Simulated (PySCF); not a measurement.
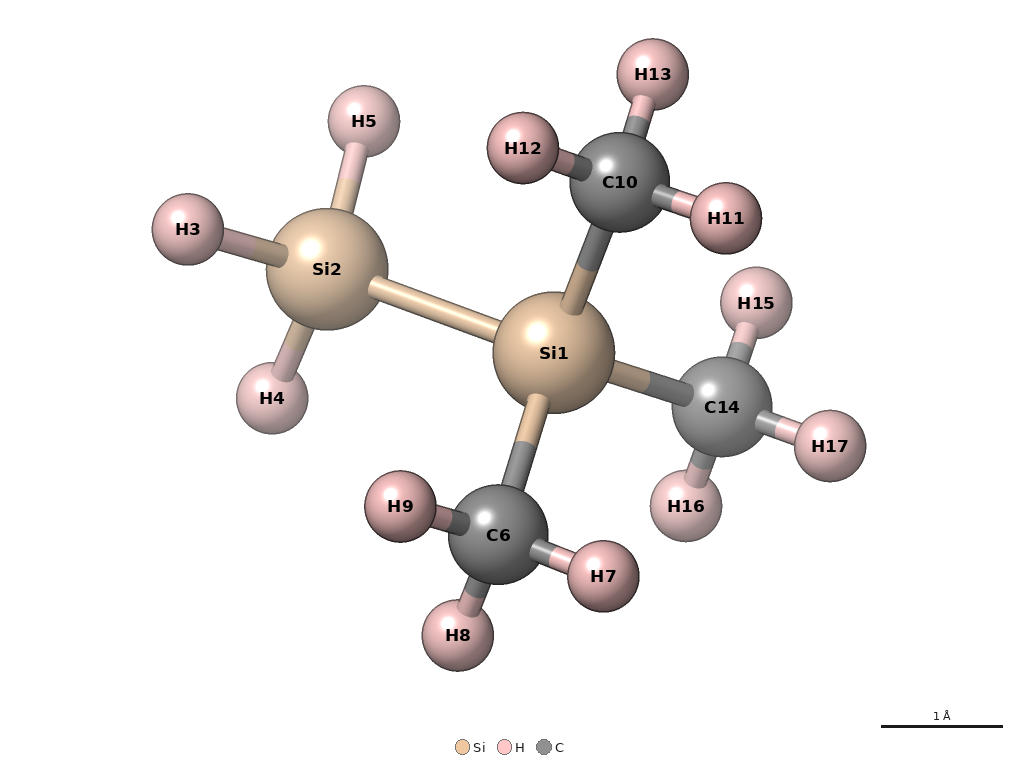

Orthographic view. Distant atoms are faded towards the background colour. Computed geometry: PBE0-D3(BJ)/def2-SVP optimisation. No frequency run is at hand to confirm it as a minimum.

Write a MOL file (V2000) with the atoms in numerical order, bonds sorted by atom number with the orders drawn, and coordinates in the frame of the picture: x right, y up, z towards the viewer, origin at the mean position.

```
C3H12Si2
                    3D

 17 16  0  0  0  0  0  0  0  0999 V2000
    0.1100   -0.0400    0.0800 Si  0  0  0  0  0  4  0  0  0  0  0  0
   -1.7600    0.6500   -1.1600 Si  0  0  0  0  0  4  0  0  0  0  0  0
   -2.9200    0.9800   -0.2600 H   0  0  0  0  0  0  0  0  0  0  0  0
   -2.2200   -0.4200   -2.1100 H   0  0  0  0  0  0  0  0  0  0  0  0
   -1.4600    1.8700   -1.9700 H   0  0  0  0  0  0  0  0  0  0  0  0
   -0.3500   -1.5500    1.1100 C   0  0  0  0  0  0  0  0  0  0  0  0
    0.5200   -1.8900    1.6900 H   0  0  0  0  0  0  0  0  0  0  0  0
   -0.6800   -2.3800    0.4800 H   0  0  0  0  0  0  0  0  0  0  0  0
   -1.1600   -1.3200    1.8200 H   0  0  0  0  0  0  0  0  0  0  0  0
    0.6600    1.3700    1.2000 C   0  0  0  0  0  0  0  0  0  0  0  0
    1.5400    1.0700    1.8000 H   0  0  0  0  0  0  0  0  0  0  0  0
   -0.1400    1.6500    1.9000 H   0  0  0  0  0  0  0  0  0  0  0  0
    0.9300    2.2600    0.6200 H   0  0  0  0  0  0  0  0  0  0  0  0
    1.5100   -0.4900   -1.1100 C   0  0  0  0  0  0  0  0  0  0  0  0
    1.7900    0.3700   -1.7400 H   0  0  0  0  0  0  0  0  0  0  0  0
    1.2100   -1.3100   -1.7900 H   0  0  0  0  0  0  0  0  0  0  0  0
    2.4000   -0.8100   -0.5600 H   0  0  0  0  0  0  0  0  0  0  0  0
  1  2  1  0
  1  6  1  0
  1 10  1  0
  1 14  1  0
  2  3  1  0
  2  4  1  0
  2  5  1  0
  6  7  1  0
  6  8  1  0
  6  9  1  0
 10 11  1  0
 10 12  1  0
 10 13  1  0
 14 15  1  0
 14 16  1  0
 14 17  1  0
M  END
```

Timing: the PBE0-D3(BJ)/def2-SVP geometry optimisation behind this (17 atoms in its input) needed 2.2 min of wall time on one thread of Intel Xeon at 2.5 GHz, with a peak memory of 0.6 GiB. The host was shared with other jobs.
